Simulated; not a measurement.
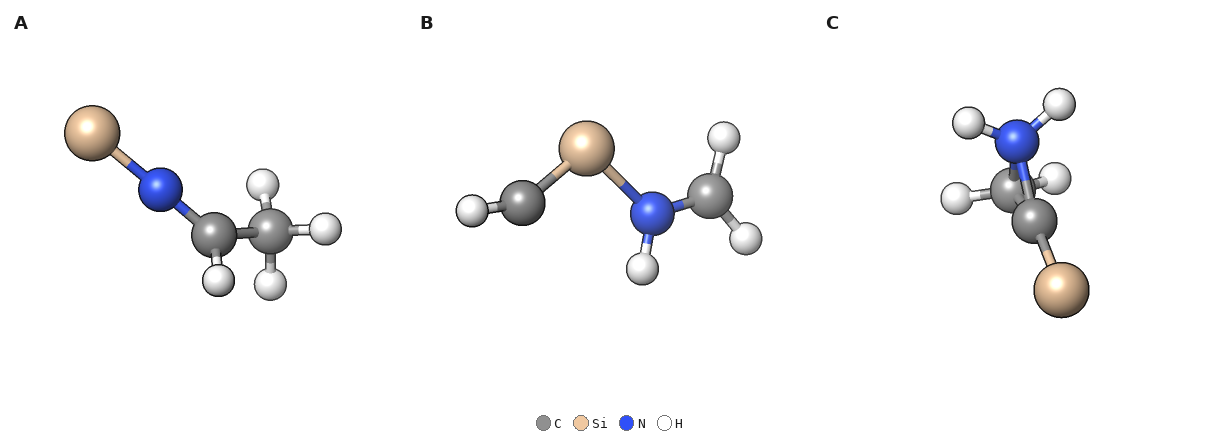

3 stationary structures of one formula. Charge +1, singlet. Geometries: PBE0-D4/def2-TZVP. Electronic energies: RHF-CCSD(T) (frozen core)/def2-TZVPP, without zero-point energy. No frequency run is at hand to confirm each as a minimum. Each is one conformer, not always the lowest.

Question: Rank them by energy, lowest first.

Answer: A is lowest (Cs); C lies 55.9 kcal/mol above it (Cs), B lies 74.4 kcal/mol above it (Cs).

Timing: 3 timed runs behind this (CCSD(T)/def2-TZVPP; inputs of 8 atoms) took 39 to 57 s of wall time each, on 2 threads of Arm Neoverse V1. The hosts were shared, and the program was a development build.
